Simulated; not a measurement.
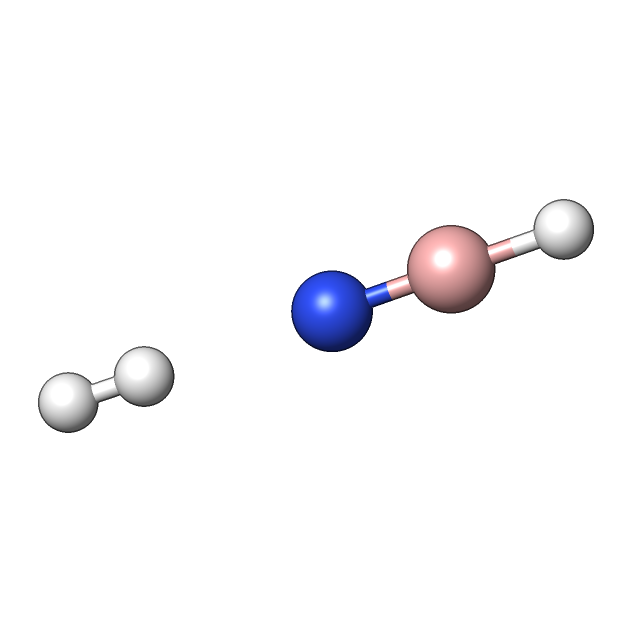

Every bond is drawn as one stick, whatever its order. Colours: boron pink, nitrogen blue, hydrogen white.

State: charge −1, singlet. Computed geometry: PBE-D4/def2-SVPD optimisation. No frequency run is at hand to confirm it as a minimum.

Description:

It has 5 atoms: 1 boron, 3 hydrogen and 1 nitrogen (BH3N(-)). Judged by distances it falls into 2 fragments: BHN, H2. This geometry has C∞v symmetry. All atoms lie on one line. Coordination: 1 B linear.

Time and hardware: the calculation behind this (5 atoms in its input) took 14 s (wall time) on 2 threads of AMD EPYC 7R13. The host was shared with other jobs. The program was a development build.
